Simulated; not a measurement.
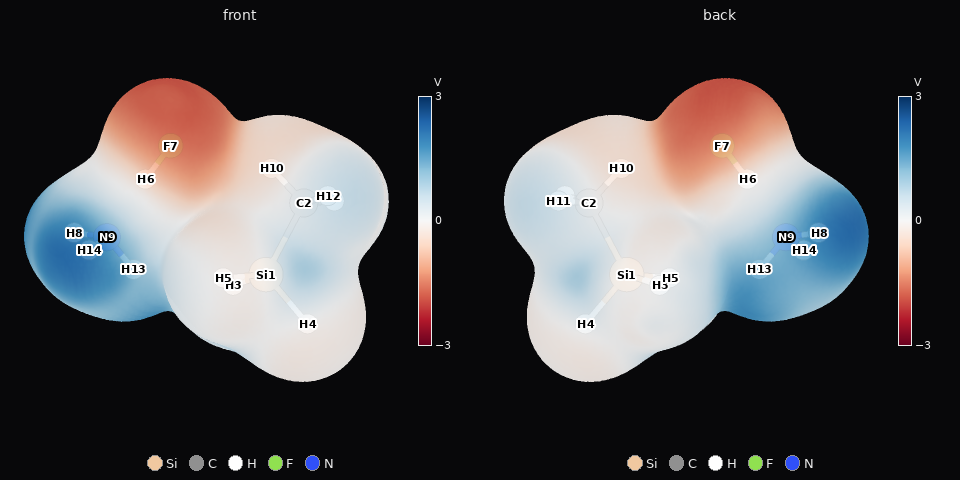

The picture shows: CH6Si···HF···NH3. The molecular electrostatic potential painted on the density surface at 0.002 e/bohr³, seen from the front and from behind; the colour scale runs from red (negative) to blue (positive).

The reactant side of a reaction path; geometry: PBE0-D4/def2-TZVP.

Method: RKS PBE0-D4/def2-TZVPP.

```yaml
atoms:
  - { symbol: Si, position_ang: [-1.3673, -0.6945, 0.3762] }
  - { symbol: C, position_ang: [-1.0890, 0.4000, 1.8564] }
  - { symbol: H, position_ang: [-0.2316, -1.6453, 0.1841] }
  - { symbol: H, position_ang: [-2.6026, -1.5158, 0.5082] }
  - { symbol: H, position_ang: [-1.4865, 0.0982, -0.8802] }
  - { symbol: H, position_ang: [1.6460, 0.9423, -0.5711] }
  - { symbol: F, position_ang: [1.5912, 1.5177, 0.2068] }
  - { symbol: H, position_ang: [2.5996, -0.3630, -2.0885] }
  - { symbol: N, position_ang: [1.6666, -0.0662, -1.8300] }
  - { symbol: H, position_ang: [-0.1779, 0.9831, 1.7060] }
  - { symbol: H, position_ang: [-0.9847, -0.1958, 2.7659] }
  - { symbol: H, position_ang: [-1.9282, 1.0859, 1.9914] }
  - { symbol: H, position_ang: [1.1332, -0.8907, -1.5780] }
  - { symbol: H, position_ang: [1.2311, 0.3440, -2.6471] }
```

### Where is the surface potential most negative and most positive?

The most negative region (about −1.9 V) lies over F7, the most positive (about +2.3 V) over H8 and H14.

Time and hardware: the PBE0-D4/def2-TZVPP run behind this (14 atoms in its input) took 1.5 s of wall time on 8 threads of Intel Xeon Platinum 8375C. The command was `dft run in.yaml --threads 8 --pin off --events-out ev --progress --plain --max-ram 19148MiB`. The host was shared, and the program was a development build.
